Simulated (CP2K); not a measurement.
# 2-cyanopyridine: bond lengths and angles

2-cyanopyridine (C₆H₄N₂), its geometry optimised with PBE in CP2K. Hydrogen atoms carry no label.

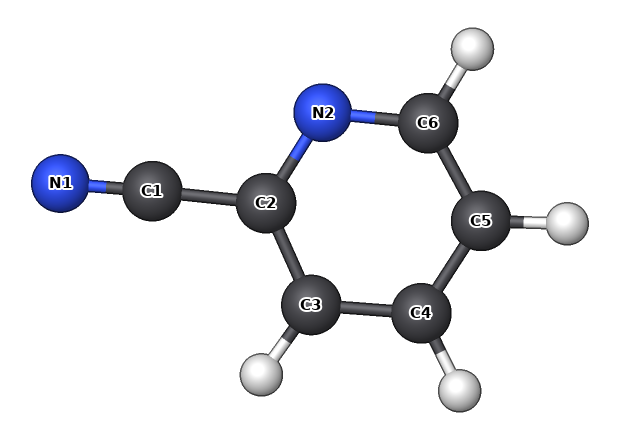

All atoms other than hydrogen lie in one plane, to within 0.01 Å. Among the bonds without hydrogen the shortest is an N–C bond with 1.166 Å, the longest a C–C bond with 1.443 Å.

| bond | length (Å) |
| --- | --- |
| N1–C1 | 1.166 |
| C1–C2 | 1.443 |
| C2–C3 | 1.405 |
| C2–N2 | 1.352 |
| C3–C4 | 1.394 |
| C4–C5 | 1.395 |
| C5–C6 | 1.400 |
| C6–N2 | 1.340 |

```
   angle  degrees
N1–C1–C2    178.7
C1–C2–C3    119.8
C1–C2–N2    116.3
C3–C2–N2    123.9
C2–C3–C4    118.1
C3–C4–C5    118.9
C4–C5–C6    118.5
C5–C6–N2    123.9
C2–N2–C6    116.7
```

The run (CP2K, relaxation, PBE, C6H4N2, 12 atoms, basis TZV2P-MOLOPT) took 6 min on 2 threads of Arm Neoverse V1, shared host.
